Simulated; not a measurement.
## Electronic structure of CH₄ClSi₂ (doublet) in real space

```yaml
atoms:
  - { symbol: C, position_ang: [0.0568, -1.4475, -0.4685] }
  - { symbol: Cl, position_ang: [-0.6555, 1.3378, -1.7575] }
  - { symbol: Si, position_ang: [-0.5221, 0.2631, 0.0138] }
  - { symbol: Si, position_ang: [-0.9901, 1.0329, 2.1020] }
  - { symbol: H, position_ang: [0.1525, -2.0837, 0.4239] }
  - { symbol: H, position_ang: [1.0314, -1.3917, -0.9797] }
  - { symbol: H, position_ang: [-1.3287, 2.3731, 1.4404] }
  - { symbol: H, position_ang: [-0.6577, -1.9101, -1.1683] }
```

Geometry: PBE0-D3(BJ)/def2-SVP.

Method: isolated molecule in a Gaussian basis; Kohn-Sham density functional theory, functional PBE0.

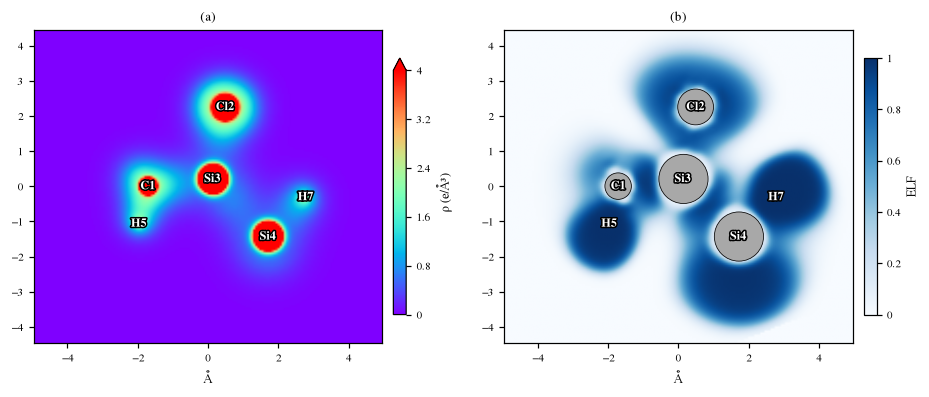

Figure 1. (a) electron density; (b) ELF on the plane of atoms C1, Si3 and Si4. Grey discs cover the atomic cores in the ELF map.

> Interpret the plot.

- The section cuts through C, Cl, Si and H sites.
- C–Si (1.87 Å): ρ at the midpoint is about 0.97 e/Å³; the ELF peaks at about 0.95 between the atoms: a shared electron pair.
- Si–Cl (2.08 Å): the density is about 0.86 e/Å³ at the midpoint; the ELF peaks at about 0.85 between the atoms: a shared but strongly polarised pair.
- Si–Si (2.27 Å): ρ is about 0.61 e/Å³ halfway; the ELF peaks at about 0.95 between the atoms, as expected for a covalent bond.
- C–H (1.10 Å): ρ at the midpoint is about 1.9 e/Å³; the ELF climbs to about 1 towards the hydrogen, as it does in any bond to H (a covalent bond by its length).
- Si–H (1.53 Å): ρ at the midpoint is about 0.73 e/Å³; the ELF climbs to about 1 towards the hydrogen.
- The ELF also peaks beside Si4 and Cl2, away from the bonds: non-bonding electrons, paired or unpaired.

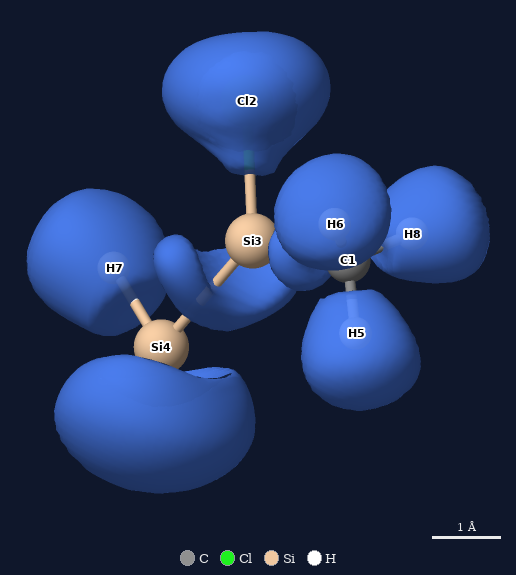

Figure 2. Isosurface of the ELF at 0.8 (blue), seen at an oblique angle. Core shells and regions of very low density are left out.

> Describe the localisation domains.

At this value the surface marks out one region between bonded C–Si atoms (shared pairs), one region between bonded Si–Si atoms (shared pairs), four regions around hydrogen nuclei, one region on Cl in which the atom's valence shell and bonds are merged and one lobe on Si, pointing away from the bonds (non-bonding electrons).

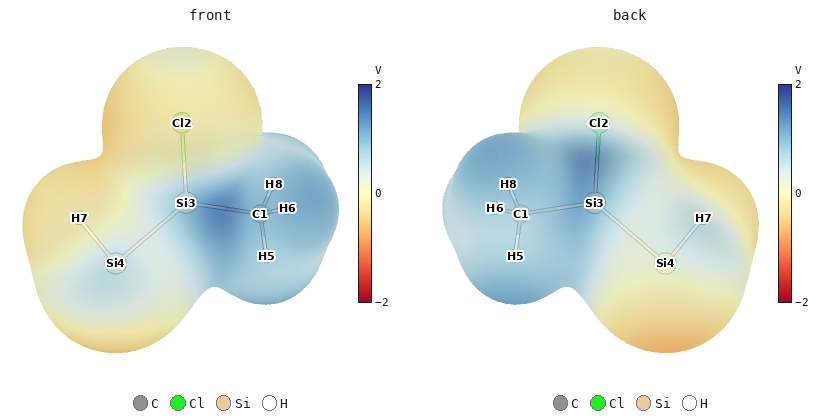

Figure 3. The molecular electrostatic potential painted on the density surface at 0.002 e/bohr³, seen from the front and from behind; the colour scale runs from red (negative) to blue (positive).

> Which sites attract a positive test charge, and which a negative one?

A positive charge is drawn to the negative regions and a negative charge to the positive ones. The most negative region (about −0.7 V) lies over Si4, the most positive (about +1.5 V) over Si3. Cl2 shows a σ-hole: about +0.2 V at the tip opposite its bond, against about −0.2 V on its flanks.

> What dipole moment does the calculation give?

Its dipole moment is 2.14 D.

Cost: the run behind this (8 atoms in its input) needed 6.9 s on 2 threads of Intel Xeon 6975P-C (Granite Rapids). Launch command: `dft run input.yaml --threads 2 --pin off --max-ram 4350MiB --events-out events.jsonl --progress --plain --runs-dir runs`. The host was shared with other jobs. The program was a development build.
